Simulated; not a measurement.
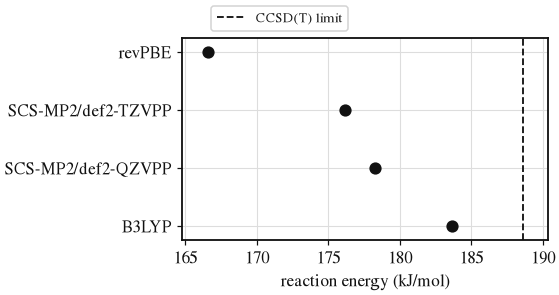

Electronic reaction energy of C₂H₆OSi (CC[Si]O) [singlet] → C₂H₆OSi ([SiH3]C1CO1) (SMILES in brackets) at several levels (functionals in def2-TZVPP unless a basis is named), isolated molecules at PBE0-D4 triple-zeta geometries, minima by their frequencies, no zero-point or thermal terms. The line is frozen-core CCSD(T) at the basis limit (MP2 extrapolated from triple and quadruple zeta, plus CCSD(T) less MP2 in a smaller set). The distance of SCS-MP2/def2-TZVPP and SCS-MP2/def2-QZVPP to the limit includes basis error.

**What do zero-point energy and temperature add?**

Zero-point change −16.5 kJ/mol; at 298.15 K and 1 bar the CCSD(T) limit plus thermal terms gives an enthalpy of reaction of 170.6 and a free energy of 174.6 kJ/mol (harmonic PBE0-D4 modes, ideal gas).

**Give the values.**

| level | kJ/mol | less CCSD(T) limit |
| --- | --- | --- |
| revPBE | 166.6 | −22.1 |
| SCS-MP2/def2-TZVPP | 176.2 | −12.5 |
| SCS-MP2/def2-QZVPP | 178.3 | −10.4 |
| B3LYP | 183.7 | −5.0 |
| CCSD(T) limit | 188.6 | 0.0 |

Known limits of this run: one conformer of each flexible molecule.
